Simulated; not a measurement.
**Run report: C₄CoO₄ (charge −2), single-point calculation**

C₄CoO₄, charge −2, multiplicity 3, set up with UKS B3LYP5/def2-mTZVPP.

The geometry comes from this level: r2SCAN-D4/def2-SVPD.

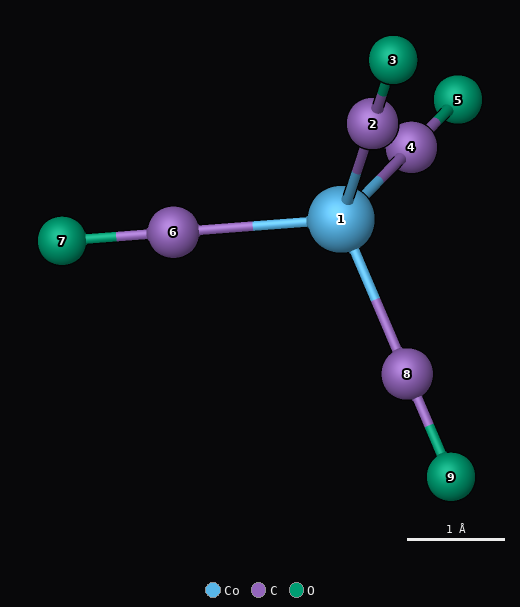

The input geometry (ball-and-stick view, seen at a tilt; atoms are numbered from 1 in the order of the input). Sticks mark near contacts. Bond lengths as drawn: C–Co 1.76 Å and C–O 1.17 Å.

## Input
```yaml
crystal:
  periodic: [false, false, false]
  atoms:
    - {symbol: Co, position_ang: [0.000932, -0.000936, -0.000504]}
    - {symbol: C, position_ang: [-0.000985, -0.010145, 1.758416]}
    - {symbol: O, position_ang: [-0.002991, -0.014722, 2.926323]}
    - {symbol: C, position_ang: [1.660000, -0.006923, -0.585265]}
    - {symbol: O, position_ang: [2.761612, -0.010561, -0.973168]}
    - {symbol: C, position_ang: [-0.820557, 1.443521, -0.577040]}
    - {symbol: O, position_ang: [-1.366964, 2.402623, -0.958605]}
    - {symbol: C, position_ang: [-0.836903, -1.428009, -0.596955]}
    - {symbol: O, position_ang: [-1.394143, -2.374849, -0.993201]}
basis:
  gaussian: {orbitals: def2-mTZVPP}
total_charge: -2
magnetization: {spin_polarized: true, initial_magnetization: 2}
hamiltonian: {xc: {name: B3LYP5}}
output: {forces: true}
```

Machine: 4 threads of Arm Neoverse V1, 23 GiB of memory available, shared host.

Launch command:
```bash
dft run in.yaml --threads 4 --pin off --events-out ev --progress --plain --max-ram 4787MiB
```

## Log
```
Error: a molecule whose nuclei and cores have a total charge of 83 cannot have a net charge of -2 together with 2 unpaired electrons
```

## What the run reported

- outcome: refused by the program

## What went wrong

This input holds a deliberate fault: the charge and multiplicity don't fit the number of electrons. The program refused the input: “a molecule whose nuclei and cores have a total charge of 83 cannot have a net charge of -2 together with 2 unpaired electrons”

Time and hardware: the run behind this (9 atoms in its input) lasted 0.05 s of wall time on 4 threads of Arm Neoverse V1. The machine was shared, so the time is rough. The program was a development build.
